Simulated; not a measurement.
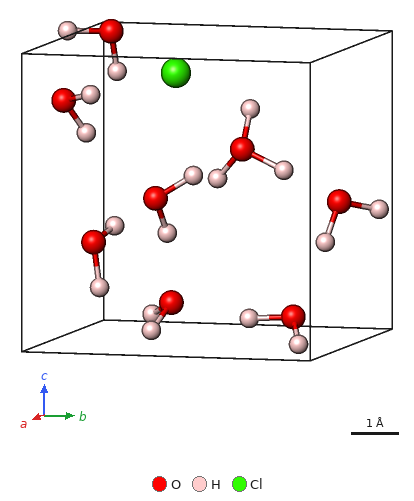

Starting frame of a dynamics run of a periodic cell with 8 H2O + 1 HCl at 1.145 g/cm³. The picture is a ball-and-stick view of the simulation cell, seen slightly off an axis.

Theory: DFT r2SCAN, scalar-relativistic, plane waves, PAW.

Input
```yaml
accuracy: low
crystal:
  lattice:
    - [6.398014, 0.0, 0.0]
    - [0.0, 6.398014, 0.0]
    - [0.0, 0.0, 6.398014]
  atoms:
    - { symbol: O, position: [0.95919583, 0.23751861, 0.37059677] }
    - { symbol: H, position: [0.81135796, 0.26842182, 0.41094396] }
    - { symbol: H, position: [0.95793864, 0.25792813, 0.21924072] }
    - { symbol: O, position: [0.37530784, 0.34107151, 0.10888162] }
    - { symbol: H, position: [0.49872753, 0.3067913, 0.02789653] }
    - { symbol: H, position: [0.26795114, 0.24355643, 0.05567004] }
    - { symbol: O, position: [0.38244302, 0.76557558, 0.0745874] }
    - { symbol: H, position: [0.50207024, 0.81776937, -0.00291067] }
    - { symbol: H, position: [0.38270743, 0.61299549, 0.06479807] }
    - { symbol: O, position: [0.1011486, 1.05449655, 0.98103911] }
    - { symbol: H, position: [0.04547826, 1.05886394, 0.84129048] }
    - { symbol: H, position: [0.18774872, 0.92766114, 0.98870298] }
    - { symbol: O, position: [0.61477788, 0.03589184, 0.80360649] }
    - { symbol: H, position: [0.70557712, 0.15494504, 0.83621744] }
    - { symbol: H, position: [0.53435438, 0.09139851, 0.68783844] }
    - { symbol: O, position: [0.13024396, 0.51715832, 0.60262397] }
    - { symbol: H, position: [0.13970601, 0.66394481, 0.53748236] }
    - { symbol: H, position: [0.07085906, 0.41433797, 0.49489557] }
    - { symbol: O, position: [0.19783699, 0.87256598, 0.44478128] }
    - { symbol: H, position: [0.09658369, 0.98168686, 0.41147245] }
    - { symbol: H, position: [0.27702511, 0.8465615, 0.31623958] }
    - { symbol: O, position: [0.57484769, 0.34295147, 0.48001591] }
    - { symbol: H, position: [0.56793514, 0.47201082, 0.55967965] }
    - { symbol: H, position: [0.48690314, 0.35834215, 0.3545147] }
    - { symbol: Cl, position: [0.82858673, 0.48574287, 0.9321909] }
    - { symbol: H, position: [1.02855058, 0.51594397, 0.72695185] }
basis:
  ecutwfc: 500.0
kpoints:
  mp_grid: { grid: [1, 1, 1] }
hamiltonian:
  xc: r2scan
scf:
  occupations: { method: fermi_dirac, width: 0.02 }
  lower_state_search: "off"
md:
  timestep: 0.5
  n_steps: 220
  ensemble: nvt_langevin
  temperature: 250.0
  initial_velocities: maxwell_boltzmann
  seed: 706402
  friction: 0.02
  masses: [{ species: H, mass: 2.014 }]
```

Run as
```bash
dft run input.yaml --threads 1 --pin off --max-ram 3072MiB --backend cpu --events-out ev --progress --plain --runs-dir out
```

Q: What does the trajectory do?

A: The mean temperature in the second half is 262 K (standard deviation 47 K). The potential energy still changes at the end, so equilibrium isn't shown. The potential energy in the second half lies on average 27.0 meV per atom above the first frame. Root-mean-square distances from the starting positions over the second half, with the common drift of all atoms taken out: H 0.28 Å, O 0.21 Å, Cl 0.11 Å. The heavy atoms stay within a fraction of a molecule's size of their starting places; so short a run doesn't tell a liquid from a solid.

Along the run (each row but the first and the last is the mean over the interval that it begins):

```csv
time (fs),potential energy (meV/atom),T (K)
0.0,0.0,240
13.5,14.1,191
27.0,20.9,189
40.5,19.9,209
54.0,23.7,207
67.5,23.9,237
81.0,27.2,280
94.5,31.7,313
108.0,33.9,297
```

The paths of the atoms:

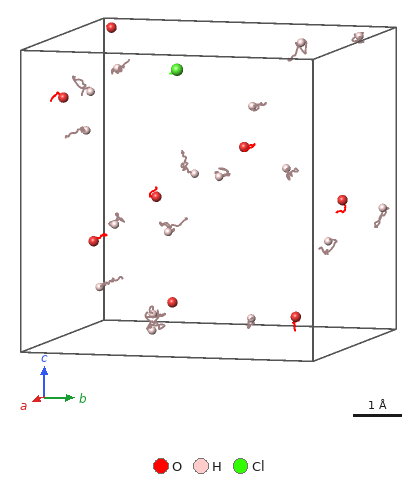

Limits of the set-up: the program's low-accuracy preset was used; masses were changed (H 2.014 u), which shifts the vibrations; the periodic images lie only 6.4 Å apart, so the values are limited by the cell's size.

The run took 12 min on 1 thread of AMD EPYC 9R45 96-Core Processor (Zen 5) (shared host), peak memory 0.67 GiB.
